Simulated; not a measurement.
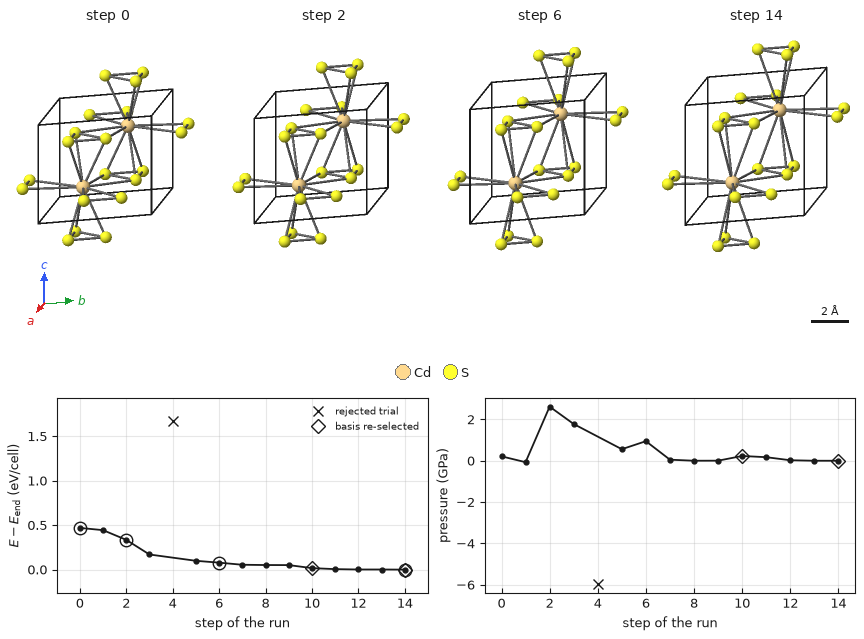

Frames of a relaxation of a crystal of CdS3 (a generated structure, set up in P6_3/mmc), marked on the history of the run. A ball-and-stick model of the cell of the calculation, seen slightly off an axis.

These are results of DFT PBE, scalar-relativistic, plane waves, PAW, not measurements.

Input file:
```yaml
crystal:
  lattice:
    - [6.5856395179, 0.0, 0.0]
    - [-3.292819759, 5.7033311227, 0.0]
    - [0.0, 0.0, 5.5393632132]
  atoms:
    - { symbol: Cd, position: [0.3333333333, 0.6666666667, 0.75] }
    - { symbol: Cd, position: [0.6666666667, 0.3333333333, 0.25] }
    - { symbol: S, position: [0.2225630795, 0.4451261591, 0.25] }
    - { symbol: S, position: [0.5548738409, 0.7774369205, 0.25] }
    - { symbol: S, position: [0.2225630795, 0.7774369205, 0.25] }
    - { symbol: S, position: [0.7774369205, 0.5548738409, 0.75] }
    - { symbol: S, position: [0.4451261591, 0.2225630795, 0.75] }
    - { symbol: S, position: [0.7774369205, 0.2225630795, 0.75] }
basis:
  ecutwfc: 420
kpoints:
  mp_grid: { grid: [6, 6, 8] }
hamiltonian:
  xc: pbe
scf:
  occupations: { method: gaussian, width: 0.1 }
output:
  forces: true
  stress: true
  eigenvalues: true
  write_density: true
  write_potential: true
  elf: true
  volumetric_format: npy
relax:
  adjacent_minimum: "off"
  f_tol: 0.01
  max_steps: 80
  cell: { stress_tol: 0.05 }
```

Run as
```bash
dft run input.yaml --threads 1 --pin off --max-ram 2560MiB --backend cpu --events-out ev --progress --plain --runs-dir out
```

**Describe the path.**

The energy falls by 0.469 eV per cell of the calculation in 11 accepted moves (14 points after the start). The largest force component goes from 0.08 to under 0.0001 eV/Å. Pressure: 0.22 GPa at the start and 0.00 GPa at the end. The line search rejected the trial step at point 4 of the run, counted from 0. At 2 points the geometry stayed and the basis and grid were re-selected for the new cell (energy shift of 34.0 meV per cell of the calculation at most each time). The largest moves relative to the cell, 0.12 Å, are those of S3, S4, S5, S6, S7 and S8. S7 goes along [2 1 0]. Cd stays in place. The drawn cell changes as follows: a = b 6.586 → 6.936 Å (+5.3 %), c 5.539 → 6.730 Å (+21.5 %); the volume changes by +34.8 %. Among the contacts that change: Cd1–S3 3.044 → 3.576 Å, Cd1–S6 3.354 → 3.557 Å, S3–S4 2.188 → 2.097 Å. The space group stays P6_3/mmc (No. 194). The run took 11 min on 1 thread of Arm Neoverse N1 (shared host), peak memory 0.67 GiB. Energy changes below include the shifts from bases selected anew. From step 0 to 2: S atoms move most (0.05 Å), volume +4.9 %, energy −0.134 eV per cell of the calculation. From step 2 to 6: S atoms move most (0.03 Å), volume +13.4 %, energy −0.257 eV per cell of the calculation. From step 6 to 14: S atoms move most (0.04 Å), volume +13.3 %, energy −78.4 meV per cell of the calculation.

```
step  E − E(0), meV/atom  largest force component, eV/Å  pressure, GPa  volume, Å³/atom                      note
   0                0.00                         0.0798           0.22           26.007                          
   1               -3.13                         0.2089          -0.07           26.361                          
   2              -16.79                         0.5643           2.62           27.278                          
   3              -37.39                         0.3717           1.78           28.663                          
   4              149.73                         2.0758          -5.98           30.513                  rejected
   5              -46.25                         0.0739           0.56           29.872                          
   6              -48.87                         0.3369           0.95           30.923                          
   7              -51.83                         0.0119           0.05           32.277                          
   8              -52.21                         0.0118           0.00           32.699                          
   9              -52.30                         0.0021           0.01           32.980                          
  10              -56.55                         0.0017           0.23           32.980  same geometry, new basis
  11              -57.97                         0.0377           0.17           33.900                          
  12              -58.50                         0.0036           0.03           34.832                          
  13              -58.50                         0.0002           0.00           35.045                          
  14              -58.67                         0.0001           0.00           35.045  same geometry, new basis
```
